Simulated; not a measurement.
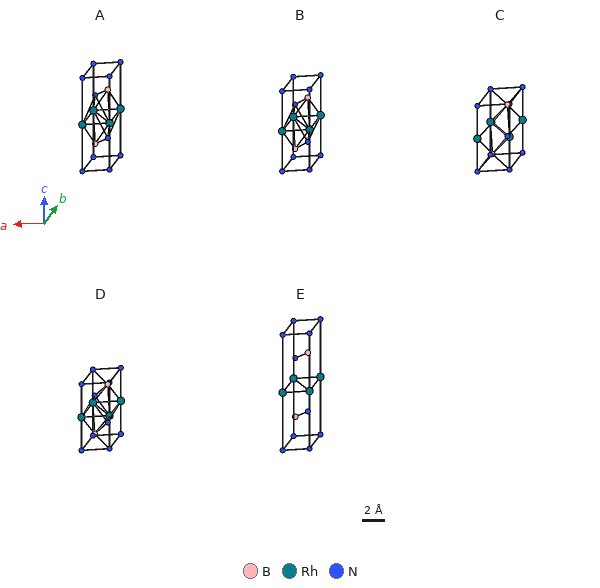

5 geometries from one relaxation of solid B$_{2}$RhN$_{3}$ (built on the Sn2GeTe3-164 type type), in shuffled order. The picture is a ball-and-stick view of the cell of the calculation, seen from a free direction.

All numbers below come from DFT, PBEsol, plane waves, PAW. Set-up: plane-wave cutoff 420 eV; k-point mesh 9 × 9 × 4; occupations fermi dirac; smearing width 0.03 eV; no spin polarisation; cell and atoms relaxed; force threshold 0.01 eV/Å; at most 120 steps.

### Put them in the order of the run, from the start to the converged end.

C, D, B, A, E. They are steps 0, 7, 12, 25, 43, at +6.887 eV per cell of the calculation, +1.199 eV per cell of the calculation, +0.898 eV per cell of the calculation, +0.336 eV per cell of the calculation relative to the last. The largest moves relative to the cell, 1.32 Å, are those of N atoms. Largest moves by element: N 1.32 Å, B 0.93 Å. Rh stays in place. The volume changes by +22.9 %, with a = b 2.960 → 2.478 Å (−16.3 %), c 7.346 → 12.889 Å (+75.5 %). Some distances before and after: N–Rh 2.041 → 3.573 Å, B–N 2.129 → 3.471 Å, B–N 2.140 → 1.431 Å, B–Rh 2.949 → 3.581 Å. Bonds break, among them: N–Rh (2.04 → 3.57 Å). The space group stays P-3m1 (No. 164). The energy falls by 6.887 eV per cell of the calculation in 37 accepted moves (43 points after the start). Largest force component: 3.1 eV/Å at the start, 0.00052 eV/Å at the end. Pressure: −31.16 GPa at the start and 0.01 GPa at the end. At 6 points the geometry stayed and the basis and grid were re-selected for the new cell (energy shift of 0.253 eV per cell of the calculation at most each time).

Run time: the PBEsol relaxation behind this (6 atoms in its input) took 42 s of wall time on 2 threads of Intel Xeon 6975P-C (Granite Rapids), with a peak memory of 0.46 GiB. The command was `dft run input.yaml --threads 2 --pin off --max-ram 2211MiB --backend cpu --events-out ev --progress --plain --runs-dir out`. The host was shared, so the time is rough. The program was a development build.
